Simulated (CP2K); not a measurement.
**Mg2Se2 ((MgSe)2 ring): PM6**

Aim: the vertical singlet–triplet gap of Mg2Se2 ((MgSe)2 ring) at PM6, from 2 runs. 

The calculation is run with CP2K 2026.2.

3 further runs of the same task are left out: 3 set aside as unsound or not needed.

## 1. Starting point

The species is Mg2Se2 (4 atoms), meant as a singlet with charge 0. Geometry: a GFN2-xTB relaxation, a rough one for these elements and not checked as a minimum.

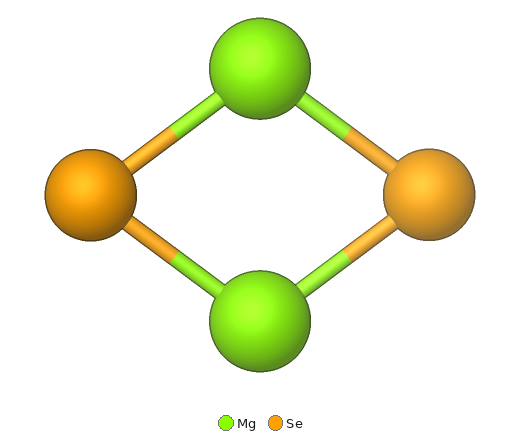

Viewed from a chosen angle; magnesium green, selenium orange.

## 2. The energy at PM6

The input, molecule.xyz:

```xyz
4

Mg     0.498460     0.444570    -1.286650
Se    -1.219080     1.536030     0.057670
Mg    -0.497100    -0.442980     1.288340
Se     1.217730    -1.537620    -0.059350
```

The input, calc.inp:

```
&GLOBAL
   PROJECT calc
   RUN_TYPE ENERGY
   PRINT_LEVEL MEDIUM
&END

&FORCE_EVAL
   METHOD QUICKSTEP
   &DFT
      CHARGE 0
      MULTIPLICITY 1
      ! Quickstep
      &QS
         METHOD PM6
         EPS_DEFAULT 1.0E-10
         &SE
            &COULOMB
               CUTOFF [angstrom] 50
               RC_RANGE [angstrom] 0
            &END
            &EXCHANGE
               CUTOFF [angstrom] 50
               RC_RANGE [angstrom] 0
            &END
         &END
      &END
      &POISSON
         PERIODIC NONE
         POISSON_SOLVER ANALYTIC
      &END
      ! SCF settings
      &SCF
         SCF_GUESS ATOMIC
         EPS_SCF 1.0E-07
         MAX_SCF 80
         ADDED_MOS 4
         &DIAGONALIZATION
            ALGORITHM STANDARD
         &END
         &MIXING
            METHOD DIRECT_P_MIXING
            ALPHA 0.4
         &END
      &END
      &PRINT
         &MOMENTS
            PERIODIC F
            REFERENCE COM
            MAX_MOMENT 1
         &END
         &MO ON
            ENERGIES T
            OCCUPATION_NUMBERS T
            NDIGITS 6
            &EACH
               QS_SCF 0
            &END
            ADD_LAST NUMERIC
         &END
         &HIRSHFELD OFF
         &END
      &END
   &END
   &SUBSYS
      ! box in angstrom
      &CELL
         ABC [angstrom] 14.4 15.1 14.6
         PERIODIC NONE
      &END
      &TOPOLOGY
         COORD_FILE_NAME molecule.xyz
         COORD_FILE_FORMAT XYZ
         &CENTER_COORDINATES
         &END
      &END
   &END
&END
```

On the command line:

```bash
$ OMP_NUM_THREADS=1 cp2k.psmp calc.inp > calc.out
```

Standard output:

```text
CP2K| version string:                                       CP2K version 2026.2
[...]
 GLOBAL| Method name                                                        CP2K
[...]
 GLOBAL| Run type                                                         ENERGY
[...]
                             - Atoms:                                          4
[...]
                             - Spherical basis functions:                     16
[...]
 Number of electrons:                                                         16
[...]
     1 P_Mix/Diag. 0.40E+00    0.0     0.82118032        -9.8844809272 -9.88E+00
[...]
    17 DIIS/Diag.  0.28E-07    0.0     0.00000005       -12.4044638840 -2.49E-14
  *** SCF run converged in    17 steps ***
  Core-core repulsion energy [eV]:                            332.34489369122866
  Core Hamiltonian energy [eV]:                              -483.12379437654675
  Two-electron integral energy [eV]:                         -373.52745519339754
  Electronic energy [eV]:                                    -669.88752197324550
  Total energy [eV]:                                         -337.54262828201684
  Atomic reference energy [eV]:                               330.35980940353443
  Heat of formation [kcal/mol]:                              -165.63975143871784
[...]
 SE_DIPOLE| Moment [Debye]         -0.00594708      -0.01095696      -0.01160098
 SE_DIPOLE| Derivative [a.u.]       0.00000000       0.00000000       0.00000000
 ENERGY| Total FORCE_EVAL ( QS ) energy [hartree]            -12.404463883989109
[...]
```

Run time: 0.44 s. Hardware: 1 thread of Arm Neoverse N1, shared host; peak memory 0.14 GiB.

## 3. The triplet at the same level

molecule.xyz is that of step 2.

The input, calc.inp:

```
&GLOBAL
   PROJECT_NAME calc
   RUN_TYPE ENERGY
   PRINT_LEVEL MEDIUM
&END
&FORCE_EVAL
   METHOD QUICKSTEP
   &DFT
      MULTIPLICITY 3
      UKS T
      &QS
         METHOD PM6
         EPS_DEFAULT 1.0E-10
         &SE
            &COULOMB
               CUTOFF [angstrom] 50
               RC_RANGE [angstrom] 0
            &END
            &EXCHANGE
               CUTOFF [angstrom] 50
               RC_RANGE [angstrom] 0
            &END
         &END
      &END
      # isolated system
      &POISSON
         PERIODIC NONE
         POISSON_SOLVER ANALYTIC
      &END
      &SCF
         SCF_GUESS ATOMIC
         EPS_SCF 1.0E-07
         MAX_SCF 30
         &OT
            MINIMIZER DIIS
            PRECONDITIONER FULL_ALL
         &END
         &OUTER_SCF
            EPS_SCF 1.0E-07
            MAX_SCF 8
         &END
      &END
      # extra output
      &PRINT
         &MOMENTS
            PERIODIC F
            REFERENCE COM
            MAX_MOMENT 1
         &END
         &MO_CUBES
            NLUMO 5
            NHOMO -1
            WRITE_CUBE F
         &END
         &HIRSHFELD OFF
         &END
      &END
   &END
   &SUBSYS
      &CELL
         ABC 14.4 15.1 14.6
         PERIODIC NONE
      &END
      &TOPOLOGY
         COORD_FILE_NAME molecule.xyz
         COORD_FILE_FORMAT XYZ
         &CENTER_COORDINATES
         &END
      &END
   &END
&END
```

On the command line:

```bash
$ OMP_NUM_THREADS=1 cp2k.psmp -i calc.inp -o calc.out
```

Standard output:

```text
CP2K| version string:                                       CP2K version 2026.2
[...]
 GLOBAL| Method name                                                        CP2K
[...]
 GLOBAL| Run type                                                         ENERGY
[...]
                             - Atoms:                                          4
[...]
                             - Spherical basis functions:                     16
[...]
 Number of electrons:                                                          9
[...]
     1 OT DIIS     0.15E+00    0.0     0.24084501       -10.4366868254 -1.04E+01
[...]
     1 OT DIIS     0.15E+00    0.0     0.00000006       -12.3314025781 -1.33E-12
  *** SCF run converged in     1 steps ***
  Core-core repulsion energy [eV]:                            332.34489369122866
  Core Hamiltonian energy [eV]:                              -473.77781562641104
  Two-electron integral energy [eV]:                         -388.24321421383979
  Electronic energy [eV]:                                    -667.89942273333088
  Total energy [eV]:                                         -335.55452904210222
  Atomic reference energy [eV]:                               330.35980940353443
  Heat of formation [kcal/mol]:                              -119.79309018968206
[...]
 SE_DIPOLE| Moment [Debye]         -2.41584655       3.02721684       0.11592932
 SE_DIPOLE| Derivative [a.u.]       0.00000000       0.00000000       0.00000000
 *** WARNING in qs_scf_post_se.F:140 :: Printing of MO cube files not ***
 *** implemented for Semi-Empirical method.                           ***
 ENERGY| Total FORCE_EVAL ( QS ) energy [hartree]            -12.331402578088799
[...]
```

Wall time 1.8 s (1 thread of Arm Neoverse N1, shared host); peak memory 0.14 GiB.

## 4. What came out

At PM6:

| quantity | value |
| --- | --- |
| singlet: total energy | -12.40446 Eh |
| singlet: dipole moment | 0.02 D |
| singlet: HOMO energy | -8.20 eV |
| singlet: LUMO energy | -1.20 eV |
| singlet: HOMO–LUMO gap | 7.00 eV |
| singlet: heat of formation | -165.6 kcal/mol |
| triplet: total energy | -12.33140 Eh |
| triplet: dipole moment | 3.87 D |
| triplet: heat of formation | -119.8 kcal/mol |
| vertical energy of the triplet above the singlet | 1.988 eV |

**Reading.** At this shape the triplet lies 1.99 eV (192 kJ/mol) above the singlet. The shape has a centre of inversion, so the dipole (triplet) should vanish: the solution has broken the symmetry.
